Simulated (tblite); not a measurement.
**Run report: CH$_{2}$Cl$_{3}$Si, frequency calculation**

CH$_{2}$Cl$_{3}$Si, multiplicity 2, computed with GFN2-xTB harmonic vibrations, gas phase (tblite 0.8.0).

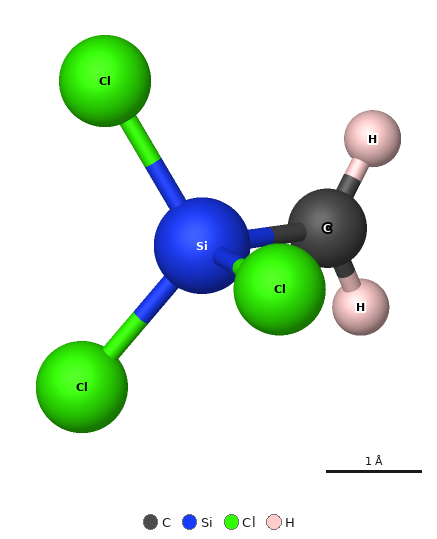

**Figure 1.** The input geometry (ball-and-stick view, seen at a tilt).

## Input
```
{"job": {"kind": "ir", "xc": "GFN2-xTB", "basis": "xTB"}, "charge": 0, "multiplicity": 2}
C     -1.000603    -0.086014     0.103625
Si     0.771908     0.356076    -0.174109
Cl     1.532514    -0.751696    -1.683283
Cl     0.949150     2.319113    -0.675504
Cl     1.835559     0.038077     1.514698
H     -1.467873    -0.005019     1.068881
H     -1.638685    -0.428228    -0.691599
```

The first line tells a small driver script what to run in tblite; the rest is the geometry in Å.

Machine: 1 CPU thread, shared host.

Command:
```bash
OMP_NUM_THREADS=1 python <driver script> task.json out
```

## The program's output
```
mode    cm-1     km/mol
  1      52.6      0.00
  2     119.1      0.85
  3     126.6      0.48
  4     173.4     13.24
  5     178.9     19.29
  6     188.9     14.67
  7     405.0     11.92
  8     465.0      6.95
  9     502.4     47.58
 10     571.5    158.04
 11     744.3     94.27
 12     836.9     40.31
 13    1365.4     17.77
 14    3101.7      5.47
 15    3146.9      4.11
ZPE 71.649  H(298)-E 94.999  G(298)-E -18.121 kJ/mol  S 379.41 J/(mol K)
```

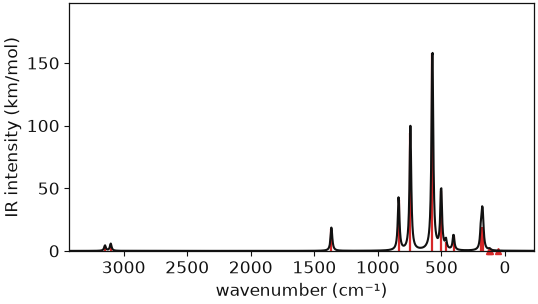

**Figure 2.** Harmonic infrared spectrum, unscaled: sticks (degenerate modes added up, dark ones marked on the axis) with a Lorentzian envelope of 16 cm⁻¹ full width, scaled to the tallest stick. 15 modes from 53 to 3147 cm⁻¹, none imaginary. The strongest line is at 572 cm⁻¹ (158 km/mol). All modes, in cm⁻¹ (km/mol): 53 (0.0), 119 (0.8), 127 (0.5), 173 (13.2), 179 (19.3), 189 (14.7), 405 (11.9), 465 (7.0), 502 (48), 572 (158), 744 (94), 837 (40), 1365 (17.8), 3102 (5.5), 3147 (4.1).

## Summary

```csv
quantity,value
outcome,converged
total energy,−505.4591 eV
zero-point energy,17.1240 kcal/mol
peak memory,0.48 GiB
```

Run time: the GFN2-xTB harmonic vibrations run behind this (7 atoms in its input) took 0.21 s of wall time on one thread of Arm Neoverse V2. The machine was shared with other jobs.
